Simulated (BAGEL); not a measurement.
**BH2Cl (SMILES BCl): HF/3-21G (density fitting with qzvpp-jkfit)**

Aim: the electronic atomisation energy of BH2Cl at HF/3-21G (density fitting with qzvpp-jkfit), from 4 runs. 

Program for the calculation: BAGEL 1.2.2.

13 further runs of the same task are left out: 13 set aside as unsound or not needed.

### Step 1. Starting point

BH2Cl has 4 atoms, charge 0, and is taken as a singlet. SMILES: `BCl`. The coordinates come from a PBE0-D4/def2-TZVP relaxation.

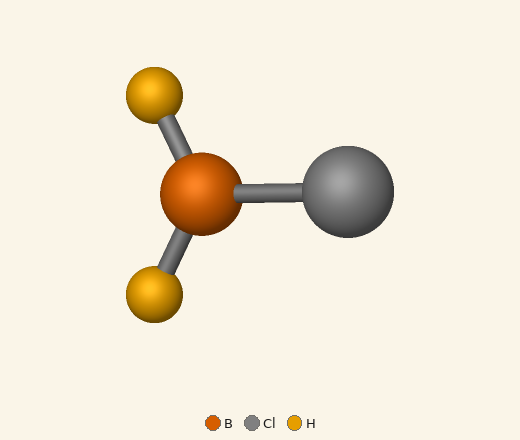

Viewed from a chosen angle; boron orange, chlorine grey, hydrogen amber.

### Step 2. A single-point energy at HF/3-21G (density fitting with qzvpp-jkfit)

The input, input.json:

```json
{ "bagel" : [

{
  "title" : "molecule",
  "basis" : "3-21g",
  "df_basis" : "qzvpp-jkfit",
  "angstrom" : true,
  "geometry" : [
    { "atom" : "B", "xyz" : [   -0.116700,    0.021700,   -0.075300 ] },
    { "atom" : "Cl", "xyz" : [    1.365000,   -0.395300,    0.721200 ] },
    { "atom" : "H", "xyz" : [   -1.106200,   -0.559500,    0.240400 ] },
    { "atom" : "H", "xyz" : [   -0.086600,    0.872800,   -0.906600 ] }
  ]
},
{
  "title" : "hf"
},
{
  "title" : "print",
  "file" : "orbitals.molden",
  "orbitals" : true
}

]}
```

The run is started by

```bash
BAGEL_NUM_THREADS=1 BAGEL input.json > input.out
```

Log:

```text
* using 1 threads per process

  ===============================================================
  ===============================================================

  *** Geometry ***

  { "atom" : "B", "xyz" : [     -0.220531,      0.041007,     -0.142296 ] },
  { "atom" : "Cl", "xyz" : [      2.579476,     -0.747009,      1.362870 ] },
  { "atom" : "H", "xyz" : [     -2.090415,     -1.057302,      0.454290 ] },
  { "atom" : "H", "xyz" : [     -0.163650,      1.649353,     -1.713226 ] },

  Number of auxiliary basis functions:      239

  Since a DF basis is specified, we compute 2- and 3-index integrals:
    o Being stored without compression. Storage requirement is 0.001 GB

  Number of basis functions:       26
  Number of electrons      :       24

    * METHOD: MOLECULE                             0.06

  *** RHF ***

  === Nuclear Repulsion ===
    37.7830159821

      * DIIS with orbital gradients will be used.

  === RHF iteration (3-21g) ===
      0       -482.97840136          0.01643125           0.00
      1       -483.00553267          0.00576539           0.01
      2       -483.00859603          0.00149264           0.00
      3       -483.00888162          0.00013990           0.00
      4       -483.00888531          0.00004178           0.00
      5       -483.00888569          0.00001315           0.00
      6       -483.00888574          0.00000292           0.00
      7       -483.00888574          0.00000027           0.00
      8       -483.00888574          0.00000009           0.00
      9       -483.00888574          0.00000002           0.00
     10       -483.00888574          0.00000001           0.00
    * SCF iteration converged.

    * Permanent dipole moment:
           (    0.543433,    -0.152983,     0.292177) a.u.

    * METHOD: HF                                   0.12

    * METHOD: PRINT                                0.00

  ===============================================================
```

Run time: 0.48 s. Hardware: 1 thread of Intel Xeon Platinum 8488C (Sapphire Rapids), shared host.

### Step 3. The B atom at the same level

The input, input.json:

```json
{ "bagel": [

{
  "title": "molecule",
  "basis": "3-21g",
  "df_basis": "qzvpp-jkfit",
  "angstrom": "true",
  "geometry": [
    { "atom": "B", "xyz": [    0.000000,    0.000000,    0.000000 ] }
  ]
},
{
  "title": "uhf",
  "nopen": 1
},
{
  "title": "print",
  "file": "orbitals.molden",
  "orbitals": "true"
}

]}
```

The run is started by

```bash
BAGEL_NUM_THREADS=1 BAGEL input.json > input.out
```

Log:

```text
* using 1 threads per process

  ===============================================================
  ===============================================================

  *** Geometry ***

  { "atom" : "B", "xyz" : [      0.000000,      0.000000,      0.000000 ] },

  Number of auxiliary basis functions:       75

  Since a DF basis is specified, we compute 2- and 3-index integrals:
    o Being stored without compression. Storage requirement is 0.000 GB

  Number of basis functions:        9
  Number of electrons      :        5

    * METHOD: MOLECULE                             0.02

  *** Open-shell HF ***

  === Nuclear Repulsion ===
     0.0000000000

      * DIIS with orbital gradients will be used.

  === UHF iteration (3-21g) ===
      0        -24.38016565          0.01882807           0.00
      1        -24.38811352          0.00763208           0.00
      2        -24.38943980          0.00334054           0.00
      3        -24.38977608          0.00006308           0.00
      4        -24.38977805          0.00001684           0.00
      5        -24.38977828          0.00000409           0.00
      6        -24.38977830          0.00000044           0.00
      7        -24.38977830          0.00000000           0.00
    * SCF iteration converged.

    * S^2 (UHF) is 0.7503

    * Permanent dipole moment:
           (   -0.000000,     0.000000,    -0.000000) a.u.

    * METHOD: UHF                                  0.02

    * METHOD: PRINT                                0.00

  ===============================================================
```

Wall time 0.28 s (1 thread of Intel Xeon Platinum 8488C (Sapphire Rapids), shared host).

### Step 4. The Cl atom

The input, calc.json:

```json
{ "bagel": [

{
  "title": "molecule",
  "basis": "3-21g",
  "df_basis": "qzvpp-jkfit",
  "angstrom": "true",
  "geometry": [
    { "atom": "Cl", "xyz": [       0.000000,       0.000000,       0.000000 ] }
  ]
},

{
  "title": "uhf",
  "nopen": 1
},

{
  "title": "print",
  "file": "orbitals.molden",
  "orbitals": "true"
}

]}
```

Run the same way, it converges to -457.27650 Eh (log not shown).

### Step 5. The H atom

The input, input.json:

```json
{ "bagel" : [

{
  "title" : "molecule",
  "basis" : "3-21g",
  "df_basis" : "qzvpp-jkfit",
  "angstrom" : true,
  "geometry" : [
    { "atom" : "H", "xyz" : [       0.000000,       0.000000,       0.000000 ] }
  ]
},

{ "title" : "uhf", "charge" : 0, "nopen" : 1 },

{ "title" : "print", "file" : "orbitals.molden", "orbitals" : true }

]}
```

The run is started by

```bash
BAGEL_NUM_THREADS=1 BAGEL input.json > input.out
```

Log:

```text
* using 1 threads per process

  ===============================================================
  ===============================================================

  *** Geometry ***

  { "atom" : "H", "xyz" : [      0.000000,      0.000000,      0.000000 ] },

  Number of auxiliary basis functions:       18

  Since a DF basis is specified, we compute 2- and 3-index integrals:
    o Being stored without compression. Storage requirement is 0.000 GB

  Number of basis functions:        2
  Number of electrons      :        1

    * METHOD: MOLECULE                             0.01

  *** Open-shell HF ***

  === Nuclear Repulsion ===
     0.0000000000

      * DIIS with orbital gradients will be used.

  === UHF iteration (3-21g) ===
      0         -0.48950371          0.09163385           0.00
      1         -0.49554995          0.02860283           0.00
      2         -0.49613575          0.00890675           0.00
      3         -0.49619861          0.00000000           0.00
    * SCF iteration converged.

    * S^2 (UHF) is 0.7500

    * Permanent dipole moment:
           (    0.000000,     0.000000,     0.000000) a.u.

    * METHOD: UHF                                  0.02

    * METHOD: PRINT                                0.00

  ===============================================================
```

It took 0.3 s on 1 thread of Intel Xeon Platinum 8488C (Sapphire Rapids), shared host.

### Step 6. Outcome

Level: HF/3-21G (density fitting with qzvpp-jkfit).

```
                     quantity          value
       molecule: total energy  -483.00889 Eh
      molecule: dipole moment         1.62 D
        molecule: HOMO energy      -12.07 eV
        molecule: LUMO energy        1.84 eV
      molecule: HOMO–LUMO gap       13.91 eV
         B atom: total energy   -24.38978 Eh
        B atom: dipole moment         0.00 D
                 B atom: ⟨S²⟩          0.750
        Cl atom: total energy  -457.27650 Eh
       Cl atom: dipole moment         0.00 D
                Cl atom: ⟨S²⟩          0.750
         H atom: total energy    -0.49620 Eh
        H atom: dipole moment         0.00 D
                 H atom: ⟨S²⟩          0.750
electronic atomisation energy       9.530 eV
```

In words: Taking the molecule apart into free atoms costs 9.53 eV (919 kJ/mol), before zero-point energy and without spin-orbit coupling. Hartree–Fock lacks the correlation of the bonding pairs, which as a rule makes this value much too low; in minimal bases other errors can mask that. The basis has no polarisation functions, which makes bonds too weak.
